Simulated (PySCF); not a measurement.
C5H12BNSi2 (SMILES C#CB[SiH2][SiH2]NC1CC1)

Input

```
{"job": {"kind": "nmr", "xc": "PBE0", "basis": "pcSseg-1"}, "charge": 0, "multiplicity": 1}
C      3.050799    -0.196781     1.926965
C      2.963046    -0.487415     0.757024
B      2.833903    -0.818810    -0.695956
Si     2.025137     0.486338    -1.892087
Si    -0.261709     0.370293    -1.496002
N     -0.392536     0.531582     0.210978
C     -1.576787     0.450061     0.993986
C     -2.289568    -0.862304     1.186650
C     -2.909392     0.226594     0.361269
H      3.133146     0.044762     2.947738
H      3.096688    -1.914715    -1.028333
H      2.219983     0.250824    -3.334115
H      2.466564     1.882923    -1.722351
H     -0.850370    -0.887947    -2.008853
H     -1.083210     1.436811    -2.086274
H      0.428159     0.355777     0.773107
H     -1.550721     1.114265     1.855113
H     -1.894500    -1.718277     0.661668
H     -2.713143    -1.092279     2.152315
H     -2.946196     0.085332    -0.706074
H     -3.758213     0.759908     0.761570
```

Launched as:

```sh
OMP_NUM_THREADS=1 python probes_run.py task.json out
```

Geometry: GFN2-xTB.

Level of theory: PySCF, PBE0/pcSseg-1, SCF density, gas phase, non-relativistic.

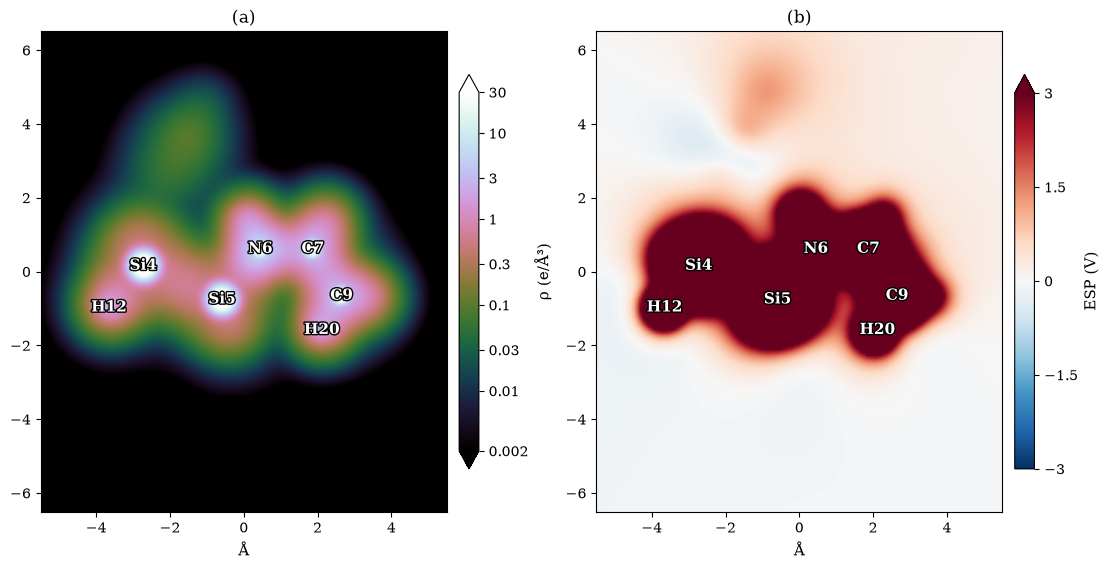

Figure 1. (a) electron density; (b) electrostatic potential on the plane of atoms C7, C9 and H20.

Describe what can be read from this map.

Answer. The plane passes through Si, N, C and H nuclei. C–N (1.42 Å): ρ at the midpoint is about 2 e/Å³. Si–N (1.72 Å): ρ is about 1.1 e/Å³ halfway. Si–Si (2.32 Å): ρ is about 0.65 e/Å³ halfway. In this plane, outside the dense part of the molecule, the potential is most negative (−0.4 V) near C2, which lies off the plane.

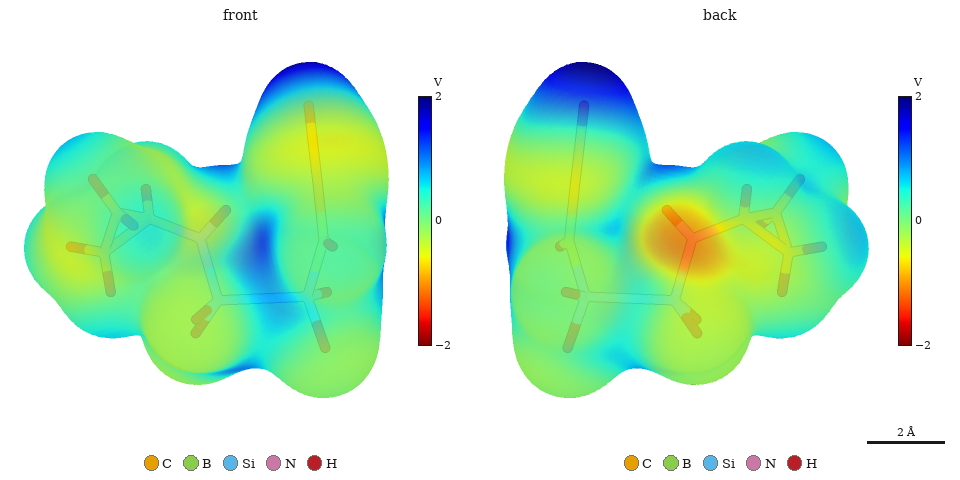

Figure 2. The electrostatic potential painted on the density surface at 0.002 e/bohr³, seen from the front and from behind; red is negative and blue positive.

Which sites attract a positive test charge, and which a negative one?

Answer. A positive charge is drawn to the negative regions and a negative charge to the positive ones. The most negative region (about −1.1 V) lies over N6, the most positive (about +1.9 V) over H10. N6 is a likely acceptor of a hydrogen bond.

How polar is the molecule by this calculation?

Answer. Its dipole moment is 2.07 D.

Time and hardware: the PBE0/pcSseg-1 NMR shielding run behind this (21 atoms in its input) took 65 s of wall time on one thread of Arm Neoverse V2, with a peak memory of 1.1 GiB. The host was shared with other jobs, which can slow a run.
